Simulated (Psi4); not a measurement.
# C2H5Br (bromoethane) at B2PLYP/6-31G(d) (density fitting for correlation, spherical functions)

Aim: the vertical singlet–triplet gap of C2H5Br (bromoethane) at B2PLYP/6-31G* (density fitting for correlation, spherical functions), from 2 runs. 

Program for the calculation: Psi4 1.11.

6 further runs of the same task are left out: 6 set aside as unsound or not needed.

## Step 1: The system as given

C2H5Br: 8 atoms, total charge 0, spin state singlet. SMILES: `CCBr`. The coordinates come from a PBE0-D4/def2-TZVP relaxation.

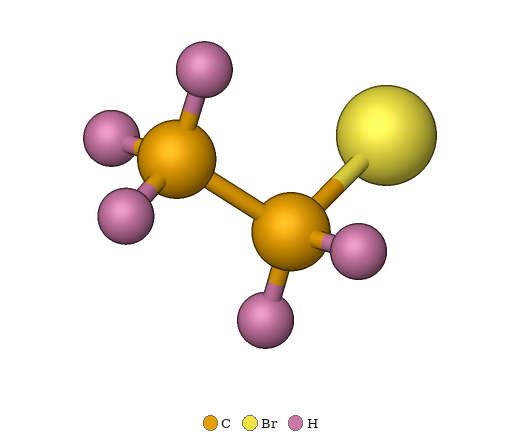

The structure, seen from a chosen angle (carbon amber, bromine yellow, hydrogen pink).

## Step 2: A single-point energy at B2PLYP/6-31G(d) (density fitting for correlation, spherical functions)

job.py

```python
import psi4

psi4.set_memory(1600000000)
psi4.set_num_threads(1)
psi4.set_output_file('psi4.out', False)

m = psi4.geometry("""
C     -0.81088148     1.11512739    -0.62134195
C      0.45920345    -1.20791294     0.42046406
Br     3.76905876    -0.42216482     1.83756968
H     -2.65733288     0.59790935    -1.39707452
H      0.30783639     1.96607106    -2.12915442
H     -1.10133239     2.53091020     0.84848703
H      0.81031456    -2.62728623    -1.02517642
H     -0.60263366    -2.06093531     1.96077983
units bohr
symmetry c1
no_reorient
no_com
""")

psi4.set_options({
    'puream': True,
    'e_convergence': 1e-09,
    'd_convergence': 1e-08,
    'scf_type': 'pk',
    'dft_radial_points': 99,
    'dft_spherical_points': 590,
    'num_frozen_docc': 11,
})

result = psi4.energy("b2plyp/6-31G*")
print(f'b2plyp/6-31G* energy: {result:.10f} Eh')
```

On the command line:

```sh
$ python job.py
```

psi4.out:

```text
[...]
  Running in c1 symmetry.
[...]
  Nuclear repulsion =  164.590838577800611
[...]
  Multiplicity = 1
[...]
  Nalpha       = 26
  Nbeta        = 26
[...]
    Number of basis functions: 70
[...]
   @RKS iter   1: -2652.10609968339941   -1.72573e+00   1.90506e-02 ADIIS/DIIS
[...]
   @RKS iter  11: -2652.40199847120812    0.00000e+00   3.84383e-09 DIIS
[...]
    Orbital Energies [Eh]
    ---------------------
    Doubly Occupied:
       1A   -485.814399     2A    -63.609328     3A    -57.236103
       4A    -57.233429     5A    -57.233422     6A    -10.678627
       7A    -10.624536     8A     -9.167904     9A     -6.907221
      10A     -6.896450    11A     -6.896384    12A     -2.846303
      13A     -2.842708    14A     -2.842655    15A     -2.833057
      16A     -2.833056    17A     -0.934262    18A     -0.832656
      19A     -0.712082    20A     -0.549428    21A     -0.512278
      22A     -0.471105    23A     -0.439808    24A     -0.405646
      25A     -0.325687    26A     -0.324739
[...]
  @RKS Final Energy: -2652.40199847120812
   => Energetics <=
    Nuclear Repulsion Energy =            164.5908385778006107
    One-Electron Energy =               -4015.0635978021055053
    Two-Electron Energy =                1247.5439159736833972
    DFT Exchange-Correlation Energy =     -49.4731552205873157
    Empirical Dispersion Energy =           0.0000000000000000
    VV10 Nonlocal Energy =                  0.0000000000000000
    Total Energy =                      -2652.4019984712085716
[...]
 Multipole Moments:
 ------------------------------------------------------------------------------------
     Multipole            Electronic (a.u.)      Nuclear  (a.u.)        Total (a.u.)
 ------------------------------------------------------------------------------------
 L = 1.  Multiply by 2.5417464519 to convert [e a0] to [Debye]
 Dipole X            :       -127.3900062          126.5638404           -0.8261657
 Dipole Y            :         14.8024272          -14.9258129           -0.1233858
 Dipole Z            :        -61.7350760           61.3675330           -0.3675430
 Magnitude           :                                                    0.9126126
[...]
```

The script printed:

```text
b2plyp/6-31G* energy: -2652.5678836511 Eh
```

It took 7.8 s on 1 thread of Intel Xeon 6975P-C (Granite Rapids), shared host; peak memory 0.98 GiB.

## Step 3: The triplet at the same level

input.inp

```
memory 1600 mb

molecule m {
  0 3
  C
  C 1 r2
  Br 2 r3 1 a3
  H 1 r4 2 a4 3 d4
  H 1 r5 4 a5 2 d5
  H 1 r6 5 a6 4 d6
  H 2 r7 1 a7 5 d7
  H 2 r8 7 a8 1 d8

  r2 = 1.505599
  r3 = 1.950126
  a3 = 111.57076
  r4 = 1.094599
  a4 = 109.36859
  d4 = 179.99616
  r5 = 1.090816
  a5 = 108.26178
  d5 = 121.38375
  r6 = 1.090824
  a6 = 108.33127
  d6 = -117.19082
  r7 = 1.088071
  a7 = 112.48287
  d7 = -57.6582
  r8 = 1.088063
  a8 = 109.17767
  d8 = 125.60797
  symmetry c1
  no_reorient
  no_com
}

set globals {
  reference            uks
  puream               true
  e_convergence        1e-09
  d_convergence        1e-08
  scf_type             pk
  dft_radial_points    99
  dft_spherical_points 590
  num_frozen_docc      11
  maxiter              200
}

energy('b2plyp/6-31G*')
print_variables()
```

On the command line:

```sh
$ psi4 -i input.inp -o input.out -n 1
```

input.out:

```text
[...]
  Running in c1 symmetry.
[...]
  Nuclear repulsion =  164.590843058370780
[...]
  Multiplicity = 3
[...]
  Nalpha       = 27
  Nbeta        = 25
[...]
    Number of basis functions: 70
[...]
   @UKS iter   1: -2651.86487053629071   -1.48450e+00   1.90776e-02 ADIIS/DIIS
[...]
   @UKS iter  14: -2652.18756098680797   -4.54747e-12   6.87674e-09 DIIS
[...]
   @S^2 Observed:                2.007110518E+00
[...]
    Orbital Energies [Eh]
    ---------------------
    Alpha Occupied:
       1A   -485.875555     2A    -63.668448     3A    -57.298336
       4A    -57.293302     5A    -57.291115     6A    -10.601309
       7A    -10.595139     8A     -9.230013     9A     -6.975175
      10A     -6.958985    11A     -6.952979    12A     -2.910885
      13A     -2.907101    14A     -2.902685    15A     -2.892116
      16A     -2.891282    17A     -0.965302    18A     -0.846987
      19A     -0.705683    20A     -0.533206    21A     -0.513704
      22A     -0.456055    23A     -0.442355    24A     -0.420398
      25A     -0.398219    26A     -0.369015    27A     -0.118432
    Alpha Virtual:
[...]
  @UKS Final Energy: -2652.18756098680797
   => Energetics <=
    Nuclear Repulsion Energy =            164.5908430583707798
    One-Electron Energy =               -4013.5255284134755129
    Two-Electron Energy =                1246.2338198771174120
    DFT Exchange-Correlation Energy =     -49.4866955088208229
    Empirical Dispersion Energy =           0.0000000000000000
    VV10 Nonlocal Energy =                  0.0000000000000000
    Total Energy =                      -2652.1875609868084211
[...]
 Multipole Moments:
 ------------------------------------------------------------------------------------
     Multipole            Electronic (a.u.)      Nuclear  (a.u.)        Total (a.u.)
 ------------------------------------------------------------------------------------
 L = 1.  Multiply by 2.5417464519 to convert [e a0] to [Debye]
 Dipole X            :          0.0000573           -0.0000698           -0.0000126
 Dipole Y            :        -11.0194396           11.2749704            0.2555308
 Dipole Z            :          9.3493220           -9.4125283           -0.0632062
 Magnitude           :                                                    0.2632318
[...]
```

It took 14 s on 1 thread of Intel Xeon 6975P-C (Granite Rapids), shared host; peak memory 0.98 GiB.

## Step 4: What came out

At B2PLYP/6-31G* (density fitting for correlation, spherical functions), 11 core orbitals frozen:

| quantity | value |
| --- | --- |
| singlet: total energy | -2652.56788 Eh |
| singlet: HOMO energy (SCF part's orbitals) | -8.84 eV |
| singlet: LUMO energy (SCF part's orbitals) | 1.83 eV |
| singlet: HOMO–LUMO gap (SCF part's orbitals) | 10.67 eV |
| triplet: total energy | -2652.34779 Eh |
| triplet: HOMO energy (SCF part's orbitals) (highest over α and β) | -3.22 eV |
| triplet: ⟨S²⟩ | 2.007 |
| vertical energy of the triplet above the singlet | 5.989 eV |

At this shape the triplet lies 5.99 eV (138 kcal/mol) above the singlet.
